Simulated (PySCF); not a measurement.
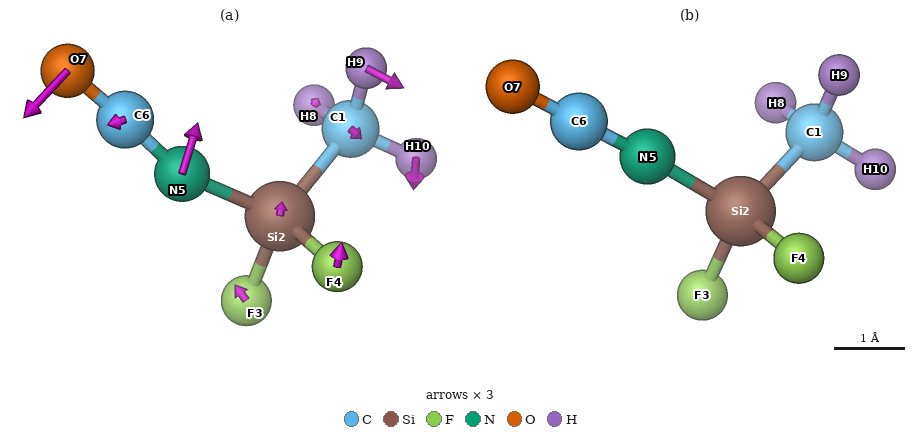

The structure of C2H3F2NOSi before (left) and after (right) a relaxation, at one scale. The purple arrows give the displacements, 3 times their true length.

A ball-and-stick model, seen at a tilt.

The start comes from GFN2-xTB.

These are results of PySCF 2.14.0, density-fitted response routines, PBE0-D3(BJ)/def2-SVP geometry optimisation, gas phase, not measurements. 

> Summarise the run.

The atom that moves furthest after the best rigid fit is O7 (0.33 Å). By element the largest moves are O 0.33 Å, N 0.27 Å, H 0.21 Å, F 0.13 Å, C 0.10 Å, Si 0.07 Å. Near-neighbour distances that change, for instance: C1–Si2 1.878 → 1.834 Å, Si2–F3 1.594 → 1.610 Å, C1–H10 1.087 → 1.100 Å, C6–O7 1.151 → 1.164 Å. Bond angles that change, for instance: Si2–N5–C6 159.6° → 176.8°, F3–Si2–F4 102.7° → 106.2°, C1–Si2–N5 115.4° → 112.6°. The energy falls by 2.64 kcal/mol in 17 geometry steps. Largest force component: 1.4 eV/Å at the start, 0.011 eV/Å at the end. The forces were under the threshold at step 8 (counted from 0), but the run went on from there. The run took roughly 80 core-seconds on a shared host.
